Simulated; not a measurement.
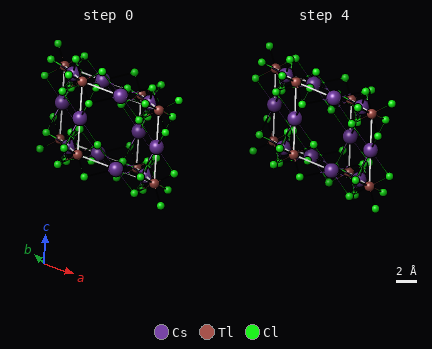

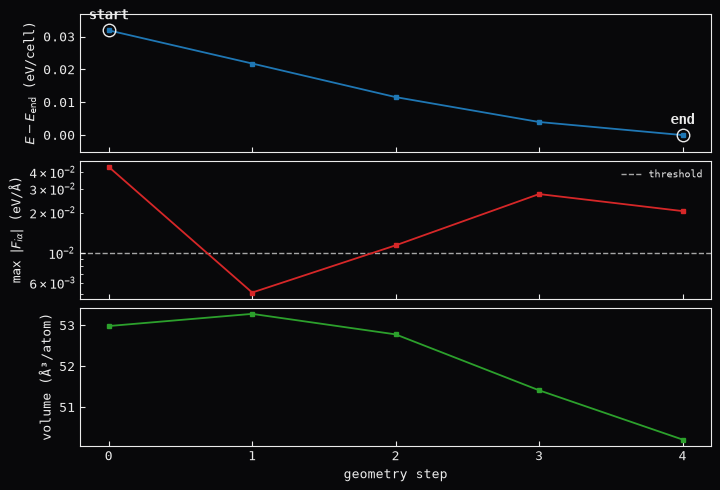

First and last geometry of a relaxation of a crystal of Cs3TlCl6 (built on the K3RuF6-2 type type), with the history of the run. The picture is a ball-and-stick view of the cell of the calculation, seen slightly off an axis.

Computed with DFT, r2SCAN+rVV10, plane waves, PAW.

Input file:
```yaml
crystal:
  lattice:
    - [8.4844367695, -0.0212300659, -0.2647473606]
    - [-2.2469367492, 8.1776863215, -0.274336863]
    - [-2.004519365, -2.6131828364, 7.8145353267]
  atoms:
    - { symbol: Cs, position: [0.0, 0.0, 0.5] }
    - { symbol: Cs, position: [0.0, 0.5, 0.0] }
    - { symbol: Cs, position: [0.5, 0.0, 0.0] }
    - { symbol: Tl, position: [0.0, 0.0, 0.0] }
    - { symbol: Cl, position: [0.7640997524, 0.0448626534, 0.7636466597] }
    - { symbol: Cl, position: [0.2359002476, 0.9551373466, 0.2363533403] }
    - { symbol: Cl, position: [0.0450118057, 0.7640367283, 0.7637023182] }
    - { symbol: Cl, position: [0.9549881943, 0.2359632717, 0.2362976818] }
    - { symbol: Cl, position: [0.7640267381, 0.7638851626, 0.0453437831] }
    - { symbol: Cl, position: [0.2359732619, 0.2361148374, 0.9546562169] }
kpoints:
  mp_grid: { grid: [4, 4, 4] }
hamiltonian:
  xc: r2scan
  dispersion: rvv10
scf:
  occupations: { method: fermi_dirac, width: 0.03 }
relax:
  f_tol: 0.01
  cell: {}
  max_steps: 120
```

Launched with:
```bash
dft run input.yaml --threads 4 --pin off --max-ram 4608MiB --backend cpu --events-out ev --progress --plain --runs-dir out
```

Did the run converge, and what did it change?

The run was cut off at its time limit before the relaxation converged, so the last structure is only a point on the way. The largest moves relative to the cell, 0.18 Å, are those of Cl5, Cl6, Cl7, Cl8, Cl9 and Cl10. Cl7 goes along [−3 −2 −2]. Cs and Tl stay in place. The volume changes by −5.2 %, with a 8.489 → 8.517 Å (+0.3 %), b 8.485 → 8.520 Å (+0.4 %), c 8.480 → 8.527 Å (+0.6 %), α 105.3° → 107.9°, β 105.3° → 107.9°, γ 105.4° → 107.9°. Near-neighbour distances that change, for instance: Cs1–Cl5 3.388 → 3.450 Å, Cs1–Cl10 3.549 → 3.500 Å, Tl4–Cl10 2.618 → 2.623 Å. Among the angles between lasting bonds that change: Cs1–Cl7–Cs2 168.3° → 173.7°, Cs1–Cl7–Cs3 95.7° → 92.3°, Cs2–Cl5–Cs3 95.5° → 92.3°. Within 0.06 Å the space group is R-3m at the start and R-3m at the end; at a tighter tolerance small leftover displacements or strains of the cell lower it. Over 4 geometry steps the energy falls by 31.9 meV per cell of the calculation. The largest force component goes from 0.044 to 0.021 eV/Å. Pressure: 0.23 GPa at the start and −0.03 GPa at the end.

The r2SCAN+rVV10 relaxation behind this (10 atoms in its input) was stopped at its time limit after 7.7 min of wall time on 4 threads of Arm Neoverse N1, with a peak memory of 3.1 GiB. The host was shared, so the time is rough. The program was a development build.
